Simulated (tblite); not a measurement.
**Geometry relaxation, with input and output: C2H6AlCl (charge +1) (part 1 of 2)**

- system: C2H6AlCl, charge +1, multiplicity 2, SMILES [CH3][Al]([CH3])[Cl+]
- method: GFN2-xTB geometry optimisation, gas phase (tblite 0.8.0)

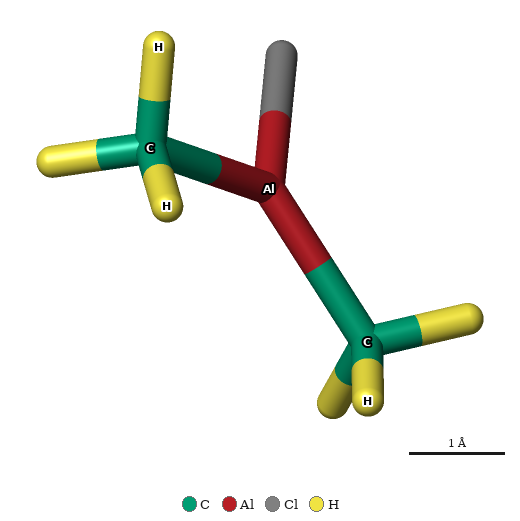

Figure 1. The input geometry (stick view, seen at a tilt). Sticks mark near contacts. Bond lengths as drawn: Al–C 1.94 to 1.97 Å, Al–Cl 2.13 Å and C–H 1.09 to 1.12 Å.

### The input
```
{"job": {"kind": "relax", "xc": "GFN2-xTB", "basis": "xTB"}, "charge": 1, "multiplicity": 2}
C     -1.586300    -0.462100     0.566100
Al    -0.085200     0.586400    -0.071400
C      1.688000    -0.118400    -0.562300
Cl    -0.327100     2.697600    -0.161600
H     -1.802000    -0.254000     1.649200
H     -1.465400    -1.543600     0.453100
H     -2.519300    -0.170000     0.016600
H      2.061700     0.402500    -1.463700
H      2.416400     0.075700     0.232400
H      1.652600    -1.199400    -0.745000
```

The first line tells a small driver script what to run in tblite; the rest is the geometry in Å.

Command:
```bash
OMP_NUM_THREADS=1 python <driver script> task.json out
```

### Log
```
step      E/eV     max force
  0    -340.38944    2.428
  1    -340.56400    1.625
  2    -340.64532    0.534
  3    -340.65350    0.222
  4    -340.65761    0.148
  5    -340.66133    0.141
  6    -340.66264    0.129
  7    -340.66521    0.162
  8    -340.66799    0.268
  9    -340.67309    0.363
 10    -340.67962    0.356
 11    -340.68615    0.200
 12    -340.69003    0.195
 13    -340.69262    0.194
 14    -340.69639    0.228
 15    -340.70100    0.226
 16    -340.70482    0.154
 17    -340.70727    0.148
 18    -340.70951    0.159
 19    -340.71330    0.229
 20    -340.71991    0.286
 21    -340.72680    0.256
 22    -340.73035    0.168
 23    -340.73245    0.128
 24    -340.73407    0.145
 25    -340.73587    0.130
 26    -340.73731    0.084
 27    -340.73794    0.055
 28    -340.73812    0.046
 29    -340.73821    0.034
 30    -340.73829    0.021
 31    -340.73836    0.019
 32    -340.73839    0.017
 33    -340.73841    0.014
 34    -340.73844    0.013
 35    -340.73846    0.013
 36    -340.73849    0.015
 37    -340.73852    0.018
 38    -340.73856    0.021
 39    -340.73865    0.030
 40    -340.73879    0.036
 41    -340.73894    0.035
 42    -340.73904    0.024
 43    -340.73910    0.026
 44    -340.73918    0.040
 45    -340.73932    0.052
 46    -340.73960    0.063
 47    -340.74004    0.083
 48    -340.74070    0.094
 49    -340.74186    0.100
 50    -340.74390    0.097
 51    -340.74620    0.089
 52    -340.71569    0.843
 53    -340.74712    0.059
 54    -340.74757    0.054
 55    -340.74789    0.260
 56    -340.74941    0.073
 57    -340.75018    0.079
 58    -340.74202    0.512
 59    -340.75215    0.071
 60    -340.75345    0.067
 61    -340.74398    0.623
 62    -340.75692    0.048
 63    -340.75857    0.057
 64    -340.75674    0.389
 65    -340.76135    0.058
 66    -340.76240    0.070
 67    -340.76309    0.230
 68    -340.76438    0.076
 69    -340.76487    0.061
 70    -340.76555    0.052
 71    -340.76564    0.030
 72    -340.76575    0.027
 73    -340.76597    0.042
 74    -340.76643    0.056
 75    -340.76696    0.069
 76    -340.76722    0.082
 77    -340.76741    0.051
 78    -340.76762    0.024
 79    -340.76765    0.016
 80    -340.76769    0.014
 81    -340.76773    0.017
 82    -340.76777    0.021
 83    -340.76780    0.014
 84    -340.76783    0.015
 85    -340.76787    0.020
 86    -340.76791    0.023
 87    -340.76795    0.025
 88    -340.76800    0.021
 89    -340.76805    0.013
 90    -340.76807    0.016
 91    -340.76808    0.008
```

### Trajectory as extended XYZ (Å, eV, eV/Å), 46 of the 92 frames kept, from step=0 to step=91
```
10
Properties=species:S:1:pos:R:3:forces:R:3 step=0 energy=-340.38944
C    -1.5863   -0.4621    0.5661   -1.8850  -0.5850   0.8260
Al   -0.0852    0.5864   -0.0714   -0.0110   2.4250  -0.1130
C     1.6880   -0.1184   -0.5623    1.0670  -0.3430  -0.4850
Cl   -0.3271    2.6976   -0.1616    0.2010  -1.6020   0.0360
H    -1.8020   -0.2540    1.6492    0.3360   0.0230  -0.6490
H    -1.4654   -1.5436    0.4531    0.2660  -0.0170  -0.0860
H    -2.5193   -0.1700    0.0166    0.5970   0.0180   0.1590
H     2.0617    0.4025   -1.4637   -0.2570  -0.0450   0.1300
H     2.4164    0.0757    0.2324   -0.1300   0.0920   0.1790
H     1.6526   -1.1994   -0.7450   -0.1850   0.0340   0.0030
10
Properties=species:S:1:pos:R:3:forces:R:3 step=2 energy=-340.64532
C    -1.6404   -0.4859    0.5887    0.2380  -0.1480  -0.1540
Al   -0.0885    0.6780   -0.0736    0.0450  -0.3200   0.0990
C     1.7222   -0.1328   -0.5752   -0.0370  -0.0560   0.0860
Cl   -0.3196    2.6365   -0.1604   -0.0750   0.5270  -0.0440
H    -1.7911   -0.2506    1.6359    0.0410   0.1200   0.3210
H    -1.4544   -1.5463    0.4496    0.1390  -0.1920  -0.0460
H    -2.5058   -0.1659    0.0172   -0.2170   0.1570  -0.2160
H     2.0534    0.4038   -1.4647   -0.0560   0.0740  -0.1650
H     2.4126    0.0798    0.2418   -0.0060   0.0410   0.1690
H     1.6451   -1.2019   -0.7459   -0.0720  -0.2030  -0.0490
10
Properties=species:S:1:pos:R:3:forces:R:3 step=4 energy=-340.65761
C    -1.6358   -0.4890    0.5856   -0.0570  -0.0450   0.0190
Al   -0.0875    0.6719   -0.0708   -0.0050   0.1320   0.0580
C     1.7217   -0.1346   -0.5735    0.0430  -0.0670  -0.0100
Cl   -0.3215    2.6493   -0.1616   -0.0170   0.0830  -0.0210
H    -1.7894   -0.2476    1.6428    0.0830   0.0280  -0.0130
H    -1.4502   -1.5523    0.4482    0.1030  -0.1010  -0.0320
H    -2.5103   -0.1620    0.0119    0.0390   0.0410  -0.0490
H     2.0512    0.4054   -1.4686   -0.0910  -0.0090  -0.0190
H     2.4120    0.0809    0.2466   -0.0490   0.0120   0.0870
H     1.6430   -1.2073   -0.7472   -0.0490  -0.0730  -0.0190
10
Properties=species:S:1:pos:R:3:forces:R:3 step=6 energy=-340.66264
C    -1.6388   -0.4958    0.5857    0.0240  -0.0010  -0.0060
Al   -0.0874    0.6818   -0.0656   -0.0020   0.0590   0.0250
C     1.7255   -0.1406   -0.5734   -0.0580  -0.0180   0.0170
Cl   -0.3233    2.6586   -0.1635   -0.0120   0.0600  -0.0100
H    -1.7825   -0.2442    1.6451    0.0590  -0.0340  -0.1100
H    -1.4409   -1.5608    0.4453    0.0260   0.0520  -0.0020
H    -2.5094   -0.1572    0.0059    0.1170  -0.0420   0.0320
H     2.0437    0.4055   -1.4718   -0.0760  -0.0610   0.0630
H     2.4080    0.0822    0.2548   -0.0720  -0.0360  -0.0190
H     1.6385   -1.2147   -0.7491   -0.0060   0.0210   0.0090
10
Properties=species:S:1:pos:R:3:forces:R:3 step=8 energy=-340.66799
C    -1.6359   -0.5032    0.5836    0.2440   0.0600  -0.0930
Al   -0.0876    0.6987   -0.0570   -0.0070   0.0470  -0.0350
C     1.7212   -0.1492   -0.5704   -0.1970   0.0270   0.0750
Cl   -0.3268    2.6768   -0.1668    0.0010  -0.0170   0.0100
H    -1.7685   -0.2439    1.6374    0.0050  -0.0360   0.0350
H    -1.4274   -1.5651    0.4418   -0.0060   0.0450  -0.0010
H    -2.4965   -0.1563    0.0018    0.0150  -0.0490  -0.0160
H     2.0268    0.3991   -1.4690   -0.0230  -0.0280   0.0310
H     2.3955    0.0794    0.2622   -0.0320  -0.0550  -0.0390
H     1.6326   -1.2214   -0.7502    0.0020   0.0060   0.0340
10
Properties=species:S:1:pos:R:3:forces:R:3 step=10 energy=-340.67962
C    -1.6053   -0.5104    0.5707    0.3200   0.1200  -0.0990
Al   -0.0888    0.7401   -0.0417   -0.0200   0.0500  -0.1490
C     1.6899   -0.1653   -0.5566   -0.2170   0.0460   0.0730
Cl   -0.3348    2.7180   -0.1730    0.0210  -0.1040   0.0450
H    -1.7352   -0.2488    1.6187   -0.0350  -0.0160   0.2190
H    -1.3976   -1.5692    0.4336    0.0300  -0.0350  -0.0360
H    -2.4616   -0.1616   -0.0070   -0.1020  -0.0270  -0.1020
H     1.9849    0.3799   -1.4566    0.0340   0.0630  -0.0340
H     2.3626    0.0664    0.2735    0.0350  -0.0490  -0.0030
H     1.6193   -1.2344   -0.7482   -0.0650  -0.0490   0.0860
10
Properties=species:S:1:pos:R:3:forces:R:3 step=12 energy=-340.69003
C    -1.5633   -0.5074    0.5561   -0.0020   0.0250   0.0470
Al   -0.0909    0.7760   -0.0388   -0.0180   0.0010  -0.1710
C     1.6501   -0.1757   -0.5416    0.0200  -0.0010  -0.0220
Cl   -0.3405    2.7485   -0.1754    0.0180  -0.0230   0.0470
H    -1.7080   -0.2563    1.6096    0.0070  -0.0190   0.0990
H    -1.3709   -1.5708    0.4248    0.0990   0.0190  -0.0560
H    -2.4324   -0.1706   -0.0174   -0.0010  -0.0260  -0.0580
H     1.9503    0.3654   -1.4444    0.0200   0.0740  -0.0140
H     2.3351    0.0511    0.2804    0.0130  -0.0240   0.0140
H     1.6038   -1.2454   -0.7398   -0.1560  -0.0270   0.1140
10
Properties=species:S:1:pos:R:3:forces:R:3 step=14 energy=-340.69639
C    -1.5448   -0.5032    0.5536   -0.2000  -0.0510   0.0980
Al   -0.0933    0.7900   -0.0529   -0.0120  -0.0750  -0.0710
C     1.6341   -0.1790   -0.5370    0.1350  -0.0060  -0.0590
Cl   -0.3410    2.7581   -0.1721   -0.0010   0.0960   0.0150
H    -1.6969   -0.2616    1.6143    0.0370  -0.0350  -0.0990
H    -1.3521   -1.5686    0.4166    0.1150   0.0990  -0.0330
H    -2.4207   -0.1773   -0.0260    0.1040  -0.0360   0.0470
H     1.9387    0.3654   -1.4401    0.0100  -0.0110   0.0370
H     2.3252    0.0423    0.2834   -0.0290  -0.0120  -0.0090
H     1.5842   -1.2515   -0.7263   -0.1600   0.0320   0.0730
10
Properties=species:S:1:pos:R:3:forces:R:3 step=16 energy=-340.70482
C    -1.5236   -0.5024    0.5530   -0.1100  -0.0460   0.0050
Al   -0.0984    0.8139   -0.0769   -0.0190  -0.0540   0.0900
C     1.6143   -0.1872   -0.5312    0.0610   0.0180  -0.0160
Cl   -0.3431    2.7846   -0.1670   -0.0100   0.0650  -0.0250
H    -1.6732   -0.2715    1.6161    0.0040  -0.0320  -0.1510
H    -1.3090   -1.5612    0.4001    0.1040   0.0860   0.0040
H    -2.3941   -0.1891   -0.0393    0.0310  -0.0180   0.1060
H     1.9168    0.3630   -1.4318    0.0680  -0.1100   0.0150
H     2.3043    0.0268    0.2909   -0.0150   0.0070  -0.0140
H     1.5393   -1.2622   -0.7005   -0.1150   0.0840  -0.0150
10
Properties=species:S:1:pos:R:3:forces:R:3 step=18 energy=-340.70951
C    -1.5145   -0.5050    0.5508    0.1010   0.0250  -0.0850
Al   -0.1025    0.8279   -0.0820   -0.0120   0.0510   0.1140
C     1.6043   -0.1915   -0.5274   -0.0640   0.0480   0.0380
Cl   -0.3452    2.8039   -0.1664    0.0000  -0.0530  -0.0290
H    -1.6586   -0.2783    1.6089   -0.0430  -0.0060   0.0200
H    -1.2775   -1.5542    0.3909    0.0890  -0.0280  -0.0070
H    -2.3785   -0.1959   -0.0416   -0.1350   0.0030   0.0280
H     1.9072    0.3539   -1.4270    0.1160  -0.0930  -0.0560
H     2.2908    0.0185    0.2957    0.0340   0.0110   0.0160
H     1.5077   -1.2643   -0.6884   -0.0850   0.0410  -0.0410
10
Properties=species:S:1:pos:R:3:forces:R:3 step=20 energy=-340.71991
C    -1.4890   -0.5076    0.5380    0.2490   0.0850  -0.1110
Al   -0.1123    0.8599   -0.0787    0.0420   0.1800   0.0620
C     1.5789   -0.1934   -0.5167   -0.1520   0.0450   0.0480
Cl   -0.3498    2.8389   -0.1689    0.0070  -0.1270  -0.0190
H    -1.6339   -0.2948    1.5920   -0.0740   0.0130   0.2420
H    -1.1995   -1.5395    0.3708    0.0190  -0.1140  -0.0460
H    -2.3606   -0.2118   -0.0395   -0.2600  -0.0380  -0.0870
H     1.9039    0.3213   -1.4225    0.1320  -0.0390  -0.1040
H     2.2670    0.0025    0.3062    0.0670  -0.0090   0.0370
H     1.4287   -1.2608   -0.6672   -0.0290   0.0040  -0.0220
10
Properties=species:S:1:pos:R:3:forces:R:3 step=22 energy=-340.73035
C    -1.4580   -0.5046    0.5222    0.0280   0.0600   0.0290
Al   -0.1202    0.8945   -0.0736    0.0950   0.1270   0.0020
C     1.5499   -0.1891   -0.5063   -0.0130   0.0240  -0.0180
Cl   -0.3532    2.8659   -0.1719   -0.0120   0.0380  -0.0150
H    -1.6166   -0.3140    1.5827   -0.0180  -0.0150   0.1480
H    -1.1175   -1.5225    0.3478   -0.0790  -0.0390  -0.0610
H    -2.3570   -0.2342   -0.0354   -0.0820  -0.1320  -0.0630
H     1.9168    0.2823   -1.4223    0.0510  -0.0320  -0.0270
H     2.2489   -0.0145    0.3149    0.0000  -0.0430   0.0020
H     1.3402   -1.2490   -0.6446    0.0290   0.0130   0.0050
10
Properties=species:S:1:pos:R:3:forces:R:3 step=24 energy=-340.73407
C    -1.4582   -0.5001    0.5238   -0.1160  -0.0240   0.0770
Al   -0.1144    0.8992   -0.0718    0.0410   0.0040   0.0040
C     1.5505   -0.1847   -0.5080    0.0620  -0.0040  -0.0280
Cl   -0.3535    2.8652   -0.1732   -0.0210   0.1430  -0.0140
H    -1.6213   -0.3159    1.5910    0.0180  -0.0310  -0.0410
H    -1.1219   -1.5224    0.3444   -0.0660   0.0680  -0.0220
H    -2.3664   -0.2437   -0.0359    0.0650  -0.1060   0.0260
H     1.9273    0.2781   -1.4255    0.0230  -0.0230   0.0000
H     2.2520   -0.0164    0.3135   -0.0170  -0.0320  -0.0080
H     1.3392   -1.2445   -0.6449    0.0110   0.0050   0.0050
10
Properties=species:S:1:pos:R:3:forces:R:3 step=26 energy=-340.73731
C    -1.4578   -0.4979    0.5271   -0.0550  -0.0360   0.0140
Al   -0.1078    0.9145   -0.0693   -0.0490  -0.0210  -0.0040
C     1.5484   -0.1825   -0.5090    0.0490  -0.0320  -0.0280
Cl   -0.3563    2.8819   -0.1760   -0.0110   0.0710   0.0000
H    -1.6189   -0.3226    1.5963    0.0090  -0.0250  -0.0760
H    -1.1159   -1.5167    0.3350   -0.0200   0.0780   0.0230
H    -2.3684   -0.2635   -0.0368    0.0580  -0.0220   0.0530
H     1.9367    0.2668   -1.4285    0.0120  -0.0120   0.0200
H     2.2487   -0.0242    0.3152    0.0000  -0.0150  -0.0040
H     1.3247   -1.2409   -0.6406    0.0060   0.0140   0.0000
10
Properties=species:S:1:pos:R:3:forces:R:3 step=28 energy=-340.73812
C    -1.4553   -0.4980    0.5265    0.0170   0.0110  -0.0120
Al   -0.1096    0.9224   -0.0690   -0.0410   0.0130  -0.0150
C     1.5461   -0.1829   -0.5088    0.0110  -0.0120  -0.0030
Cl   -0.3579    2.8924   -0.1768   -0.0030   0.0080   0.0050
H    -1.6155   -0.3278    1.5939   -0.0030  -0.0100   0.0020
H    -1.1047   -1.5103    0.3306    0.0040   0.0000   0.0140
H    -2.3659   -0.2722   -0.0348   -0.0150   0.0070   0.0090
H     1.9406    0.2590   -1.4282    0.0120  -0.0010   0.0050
H     2.2452   -0.0293    0.3166    0.0060  -0.0110   0.0040
H     1.3102   -1.2386   -0.6364    0.0130  -0.0050  -0.0080
10
Properties=species:S:1:pos:R:3:forces:R:3 step=30 energy=-340.73829
C    -1.4544   -0.4972    0.5258    0.0050   0.0080  -0.0020
Al   -0.1129    0.9235   -0.0704   -0.0040   0.0140  -0.0150
C     1.5468   -0.1834   -0.5091   -0.0100   0.0070   0.0080
Cl   -0.3583    2.8942   -0.1765   -0.0020   0.0020   0.0010
H    -1.6155   -0.3295    1.5931   -0.0010  -0.0010   0.0140
H    -1.1025   -1.5088    0.3310    0.0070  -0.0150   0.0020
H    -2.3665   -0.2729   -0.0333   -0.0200   0.0040  -0.0010
H     1.9427    0.2578   -1.4278    0.0110   0.0030  -0.0030
H     2.2455   -0.0307    0.3168    0.0020  -0.0090   0.0070
H     1.3084   -1.2383   -0.6362    0.0110  -0.0130  -0.0110
10
Properties=species:S:1:pos:R:3:forces:R:3 step=32 energy=-340.73839
C    -1.4554   -0.4965    0.5261   -0.0100  -0.0070   0.0040
Al   -0.1144    0.9235   -0.0719    0.0140  -0.0010  -0.0100
C     1.5483   -0.1834   -0.5095   -0.0120   0.0050   0.0030
Cl   -0.3585    2.8945   -0.1762   -0.0020   0.0020  -0.0020
H    -1.6167   -0.3297    1.5940    0.0040   0.0030  -0.0010
H    -1.1050   -1.5094    0.3325    0.0060   0.0000  -0.0010
H    -2.3688   -0.2726   -0.0324   -0.0040   0.0020   0.0060
H     1.9448    0.2587   -1.4280    0.0060   0.0020   0.0050
H     2.2467   -0.0314    0.3169   -0.0060  -0.0050   0.0030
H     1.3123   -1.2390   -0.6380    0.0050  -0.0010  -0.0090
10
Properties=species:S:1:pos:R:3:forces:R:3 step=34 energy=-340.73844
C    -1.4566   -0.4967    0.5265   -0.0040  -0.0050   0.0010
Al   -0.1140    0.9236   -0.0731    0.0060  -0.0070  -0.0020
C     1.5483   -0.1832   -0.5096    0.0010  -0.0060  -0.0050
Cl   -0.3588    2.8947   -0.1764   -0.0020  -0.0020  -0.0030
H    -1.6169   -0.3294    1.5946    0.0050   0.0040  -0.0050
H    -1.1062   -1.5100    0.3332    0.0030   0.0090  -0.0010
H    -2.3702   -0.2722   -0.0317    0.0020   0.0000   0.0090
H     1.9459    0.2595   -1.4276    0.0020   0.0020   0.0130
H     2.2468   -0.0319    0.3172   -0.0120  -0.0030   0.0000
H     1.3151   -1.2396   -0.6397    0.0000   0.0090  -0.0060
10
Properties=species:S:1:pos:R:3:forces:R:3 step=36 energy=-340.73849
C    -1.4571   -0.4971    0.5265    0.0080   0.0080  -0.0020
Al   -0.1137    0.9241   -0.0749   -0.0060  -0.0050   0.0060
C     1.5473   -0.1832   -0.5095    0.0100  -0.0090  -0.0060
Cl   -0.3594    2.8954   -0.1767   -0.0030  -0.0080  -0.0040
H    -1.6161   -0.3294    1.5945    0.0060   0.0050   0.0020
H    -1.1043   -1.5094    0.3330   -0.0030   0.0060  -0.0040
H    -2.3713   -0.2723   -0.0301    0.0010  -0.0050   0.0020
H     1.9475    0.2595   -1.4262    0.0020   0.0060   0.0060
H     2.2453   -0.0334    0.3179   -0.0110  -0.0010   0.0060
H     1.3151   -1.2394   -0.6412   -0.0040   0.0030  -0.0060
10
Properties=species:S:1:pos:R:3:forces:R:3 step=38 energy=-340.73856
C    -1.4565   -0.4968    0.5263    0.0130   0.0160   0.0000
Al   -0.1140    0.9246   -0.0771   -0.0100   0.0010   0.0100
C     1.5464   -0.1838   -0.5096    0.0030   0.0020   0.0010
Cl   -0.3605    2.8960   -0.1775   -0.0030  -0.0100  -0.0060
H    -1.6140   -0.3293    1.5943    0.0090   0.0040   0.0090
H    -1.1006   -1.5076    0.3321   -0.0090  -0.0010  -0.0060
H    -2.3725   -0.2731   -0.0276    0.0000  -0.0080  -0.0050
H     1.9502    0.2597   -1.4237    0.0070   0.0120  -0.0120
H     2.2418   -0.0359    0.3197   -0.0030  -0.0020   0.0170
H     1.3131   -1.2390   -0.6433   -0.0070  -0.0140  -0.0090
10
Properties=species:S:1:pos:R:3:forces:R:3 step=40 energy=-340.73879
C    -1.4552   -0.4947    0.5263    0.0050   0.0110   0.0060
Al   -0.1150    0.9252   -0.0825   -0.0090   0.0050   0.0100
C     1.5451   -0.1861   -0.5108   -0.0150   0.0230   0.0130
Cl   -0.3646    2.8960   -0.1813   -0.0010  -0.0050  -0.0100
H    -1.6067   -0.3272    1.5952    0.0130   0.0010   0.0100
H    -1.0943   -1.5031    0.3295   -0.0170  -0.0120  -0.0030
H    -2.3767   -0.2759   -0.0202    0.0070  -0.0050  -0.0120
H     1.9589    0.2634   -1.4167    0.0150   0.0160  -0.0280
H     2.2307   -0.0434    0.3271    0.0110  -0.0070   0.0260
H     1.3112   -1.2394   -0.6532   -0.0100  -0.0270  -0.0120
10
Properties=species:S:1:pos:R:3:forces:R:3 step=42 energy=-340.73904
C    -1.4545   -0.4918    0.5274   -0.0040  -0.0080   0.0070
Al   -0.1159    0.9249   -0.0878   -0.0070   0.0010   0.0010
C     1.5444   -0.1886   -0.5122   -0.0100   0.0200   0.0080
Cl   -0.3699    2.8949   -0.1870    0.0010   0.0030  -0.0130
H    -1.5972   -0.3231    1.5975    0.0120  -0.0050   0.0030
H    -1.0932   -1.4995    0.3275   -0.0150  -0.0160   0.0080
H    -2.3815   -0.2785   -0.0120    0.0130   0.0090  -0.0100
H     1.9692    0.2709   -1.4090    0.0100   0.0050  -0.0050
H     2.2176   -0.0525    0.3376    0.0090  -0.0160   0.0060
H     1.3145   -1.2419   -0.6684   -0.0110   0.0070  -0.0050
10
Properties=species:S:1:pos:R:3:forces:R:3 step=44 energy=-340.73918
C    -1.4545   -0.4918    0.5283    0.0010  -0.0180  -0.0010
Al   -0.1165    0.9248   -0.0880   -0.0040  -0.0020  -0.0050
C     1.5440   -0.1881   -0.5122    0.0100  -0.0030  -0.0060
Cl   -0.3710    2.8945   -0.1895    0.0010   0.0040  -0.0110
H    -1.5942   -0.3220    1.5986    0.0030  -0.0060   0.0000
H    -1.0966   -1.5007    0.3281   -0.0070  -0.0110   0.0120
H    -2.3810   -0.2781   -0.0117    0.0080   0.0150   0.0000
H     1.9710    0.2739   -1.4078    0.0010  -0.0030   0.0240
H     2.2155   -0.0552    0.3404   -0.0020  -0.0140  -0.0130
H     1.3165   -1.2424   -0.6728   -0.0110   0.0380   0.0020
```

Timing: the GFN2-xTB geometry optimisation behind this (10 atoms in its input) took 0.66 s of wall time on one thread of Arm Neoverse N1. The host was shared with other jobs.
